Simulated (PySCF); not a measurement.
## Excited-state calculation, with input and output: CH$_{6}$P$_{2}$Si

CH$_{6}$P$_{2}$Si, computed with TDDFT LC-wPBE/def2-SVPD, vertical, gas phase, core orbitals frozen in the response (PySCF 2.14.0).

The geometry comes from this level: GFN2-xTB. It belongs to a series of runs on one base structure; here: LC-wPBE/def2-SVPD; 1 states; grid level 4.

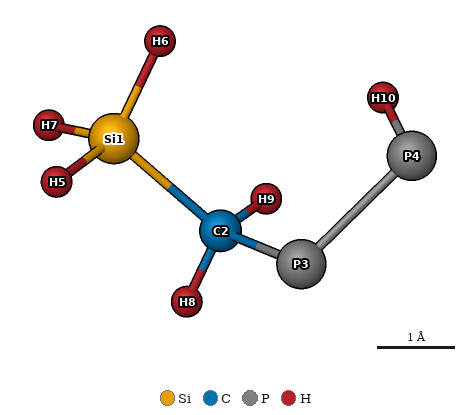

Fig. 1: The structure as given in the input (ball-and-stick view, seen at a tilt; atoms are numbered from 1 in the order of the input). Bond lengths as drawn: C–H 1.09 Å, C–P 1.85 Å, C–Si 1.91 Å, H–P 1.40 Å, H–Si 1.46 to 1.47 Å and P–P 2.03 Å.

Results in brief:

| quantity | value |
| --- | --- |
| outcome | converged |
| total energy | −1013.218966 hartree |
| HOMO | −9.65 eV |
| LUMO | −0.60 eV |
| dipole moment | 2.19 D |
| mean polarisability | 91.02 a.u. |
| lowest singlet excitation | 3.61 eV |
| hardware | 1 CPU thread, shared host |
| wall time | 22 s |
| peak memory | 0.58 GiB |

Settings chosen away from the usual ones: LC-wPBE/def2-SVPD; 1 states; grid level 4.

The input:
```
{"job": {"kind": "uv", "xc": "LC-wPBE", "basis": "def2-SVPD", "nstates": 1, "ntriplets": 5, "tda": false, "grid": 4}, "charge": 0, "multiplicity": 1}
Si    -1.281075     0.506409     0.258260
C     -0.033598    -0.768853    -0.432293
P      1.268390    -1.188050     0.819332
P      2.748070     0.182585     0.582981
H     -1.823885     0.009017     1.521177
H     -0.578836     1.775413     0.468227
H     -2.333212     0.667367    -0.746988
H     -0.561153    -1.694956    -0.663271
H      0.415683    -0.401009    -1.355243
H      2.188499     0.916731    -0.474709
```

The first line tells a small driver script what to run in PySCF; the rest is the geometry in Å.

Launch command:
```bash
OMP_NUM_THREADS=1 python <driver script> task.json out
```

What the program printed:
```
coarse grid: 9680 points
cycle   1  E = -1013.0400864344  dE =  6.461e-02  |g| = 2.109e-01  |ddm| = 3.498e+00
cycle   2  E = -1013.0600582019  dE = -1.997e-02  |g| = 7.723e-02  |ddm| = 5.228e-01
cycle   3  E = -1013.0622761995  dE = -2.218e-03  |g| = 3.636e-02  |ddm| = 2.471e-01
cycle   4  E = -1013.0628265143  dE = -5.503e-04  |g| = 1.398e-02  |ddm| = 9.534e-02
cycle   5  E = -1013.0629053342  dE = -7.882e-05  |g| = 2.451e-03  |ddm| = 3.493e-02
cycle   6  E = -1013.0629110108  dE = -5.677e-06  |g| = 1.170e-03  |ddm| = 9.568e-03
final grid: 209928 points
cycle   7  E = -1013.2189621225  dE = -2.553e-05  |g| = 3.726e-03  |ddm| = 5.220e-02
cycle   8  E = -1013.2189639296  dE = -1.807e-06  |g| = 2.877e-03  |ddm| = 8.736e-03
cycle   9  E = -1013.2189661688  dE = -2.239e-06  |g| = 3.270e-04  |ddm| = 3.504e-03
cycle  10  E = -1013.2189662386  dE = -6.984e-08  |g| = 1.658e-04  |ddm| = 9.659e-04
cycle  11  E = -1013.2189662601  dE = -2.142e-08  |g| = 6.009e-05  |ddm| = 5.561e-04
cycle  12  E = -1013.2189662642  dE = -4.104e-09  |g| = 2.917e-05  |ddm| = 1.920e-04
cycle  13  E = -1013.2189662757  dE = -1.148e-08  |g| = 7.657e-06  |ddm| = 1.427e-04
cycle  14  E = -1013.2189662757  dE = -8.890e-11  |g| = 2.524e-06  |ddm| = 4.197e-05
```

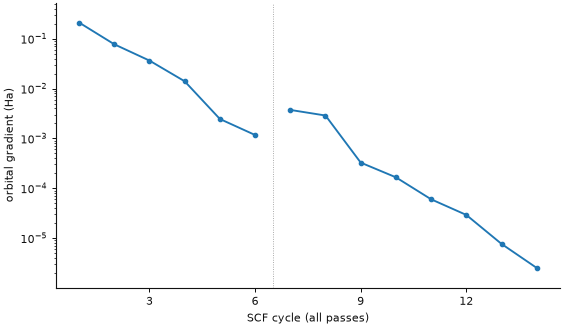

Fig. 2: Convergence of the self-consistent field: orbital gradient against the SCF cycle. The dotted line marks the change from a coarse to the final integration grid. The first 6 cycles use a coarse grid, the final grid takes over at cycle 7, and the field converges after 14 cycles in all.

```
converged SCF energy = -1013.2189662757

Static polarisability (au): isotropic 91.025, principal 72.133 84.234 116.708

Singlet excitations
state   eV       nm        f      main configurations
  1   3.6127    343.2   0.00049   H-1->L 0.89, H-2->L 0.09

Triplet excitations (Tamm-Dancoff, eV): 1.8472 2.7347 3.2805 5.6964 5.9904
```

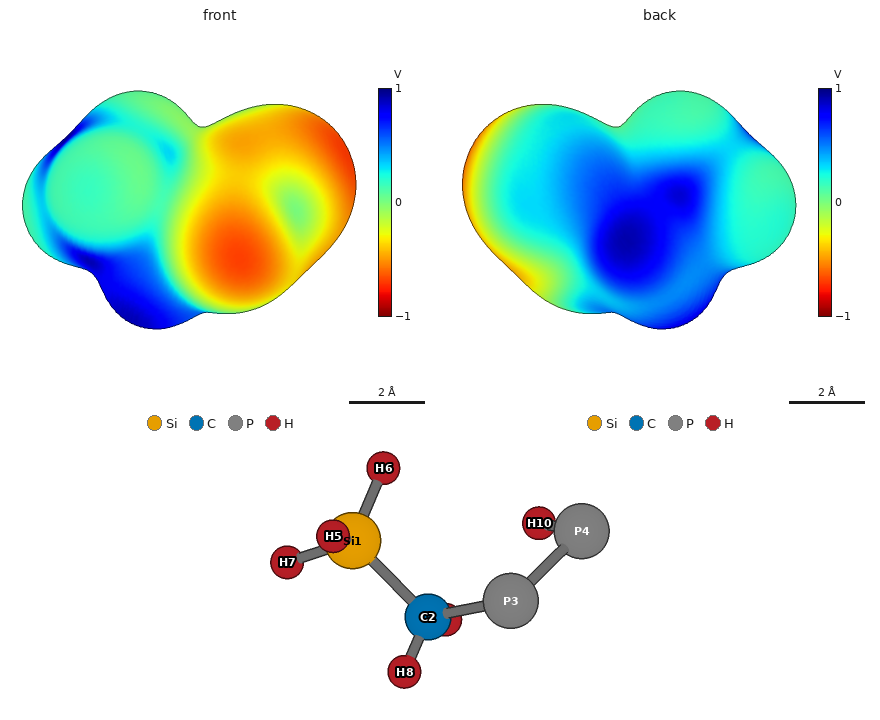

Fig. 3: The molecular electrostatic potential painted on the density surface at 0.001 e/bohr³, seen face on and from behind; red is negative and blue positive. The bare structure is drawn below in the same view.

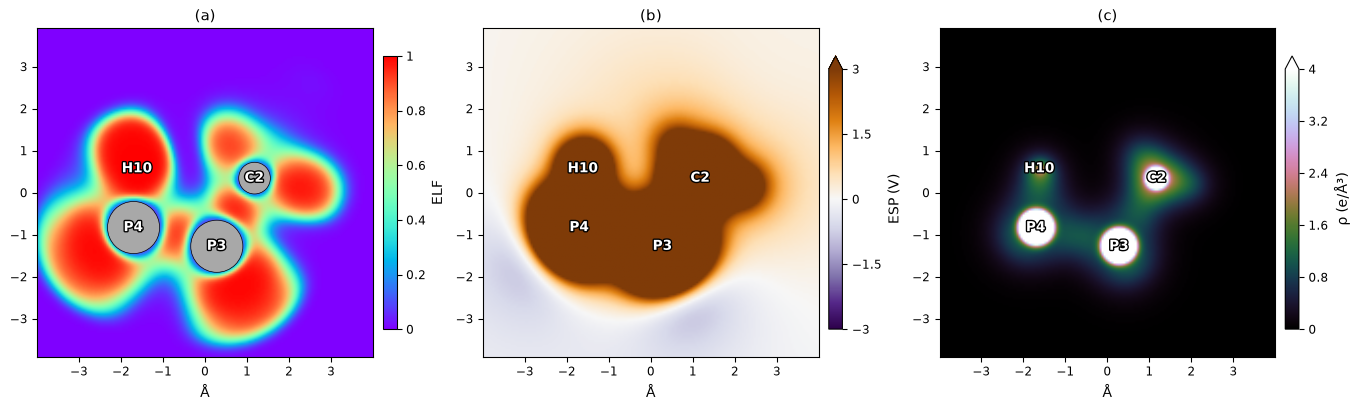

Fig. 4: (a) ELF; (b) molecular electrostatic potential; (c) total electron density on the plane of atoms C2, P3 and P4. Grey discs, where drawn, cover atomic cores. P–H (1.40 Å): ρ at the midpoint is about 1.1 e/Å³; the ELF climbs to about 1 towards the hydrogen, as it does in any bond to H.

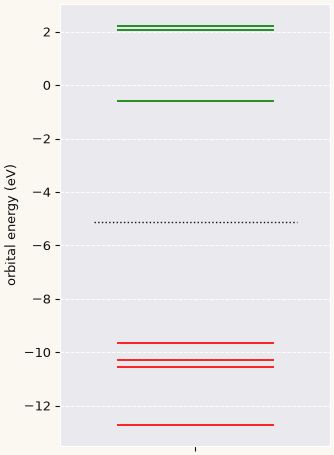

Fig. 5: Orbital energies near the frontier; the dotted line parts filled from empty levels, and levels within 0.02 eV of each other stand side by side. Highest filled −9.65 eV, lowest empty −0.59 eV, 9.06 eV apart.

Hardware used: one thread of Arm Neoverse V2. The machine was shared with other jobs.
